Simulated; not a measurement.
# Abstraction of F: GeH2F2 + CH3O → GeH2F + CH3FO

Gas-phase species: GeH2F2 (difluorogermane) `[F][GeH2][F]`, singlet; CH3O (hydroxymethyl radical) `[CH2]O`, doublet; GeH2F `[F][GeH2]`, doublet; CH3FO `OCF`, singlet. A radical takes F: the energy is the difference in strength between the Ge–F bond broken and the C–F bond made.

Shapes, held fixed at every level: PBE0-D4/def2-TZVP. Flexible molecules stand in one conformer, not always the lowest. Programs: an electronic-structure code. The zero-point and thermal change to 298 K, harmonic and unscaled (PBE0-D4/def2-TZVP), is +7.0 kJ/mol.

```
                level                    kind  ΔH(298 K) (kJ/mol)  less CCSD(T)/def2-TZVPP
       MP2/def2-TZVPP     perturbation theory               +68.7                     +0.4
          HF/def2-SVP            Hartree–Fock               +67.8                     -0.5
     SPW92/def2-TZVPP                     LDA               +38.1                    -30.2
r2SCAN0-D4/def2-TZVPP           global hybrid               +68.4                     +0.1
   wB97M-V/def2-TZVPP  range-separated hybrid               +57.3                    -11.0
    B2PLYP/def2-TZVPP           double hybrid               +66.8                     -1.5
        CCSD/def2-SVP   coupled cluster or CI               +61.3                     -7.0
   CCSD(T)/def2-TZVPP   coupled cluster or CI               +68.3                      0.0
```

The highest level, CCSD(T)/def2-TZVPP, gives ΔH(298 K) = +68.3 kJ/mol; the levels span +38.1 to +68.7. The column of differences is taken from that level and isn't an error. No measured value is set beside it here. Open shells run unrestricted. Relativity is left out for Ge. Outer-core shells of Ge are correlated, in sets that cover them unevenly.

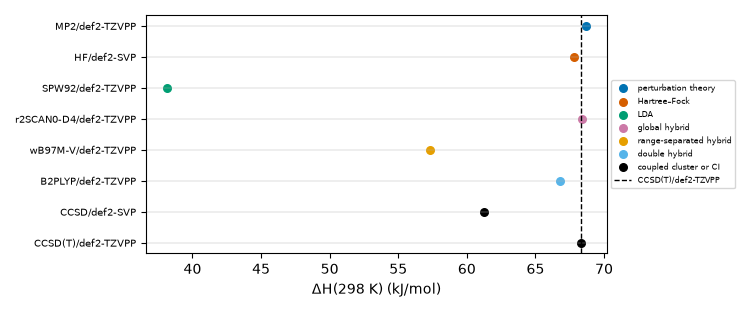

The values of the table, level by level.

Run times: 28 timed runs behind this (inputs of 4 to 6 atoms) took 0.45 to 24 s of wall time each (median 2.5 s), on 2 threads (processor not recorded). Of these: CCSD(T)/def2-SVP single point (4 runs), 0.6 to 1.5 s each; r2SCAN0-D4/def2-TZVPP single point (4 runs), 1.4 to 3.6 s each; wB97M-V/def2-TZVPP single point (4 runs), 3.1 to 6.5 s each; CCSD(T)/def2-TZVPP single point (4 runs), 7.5 to 10 s each; PBE0-D4/def2-TZVP vibrational analysis (4 runs), 15 to 24 s each. This isn't a like-for-like benchmark. The program was a development build.
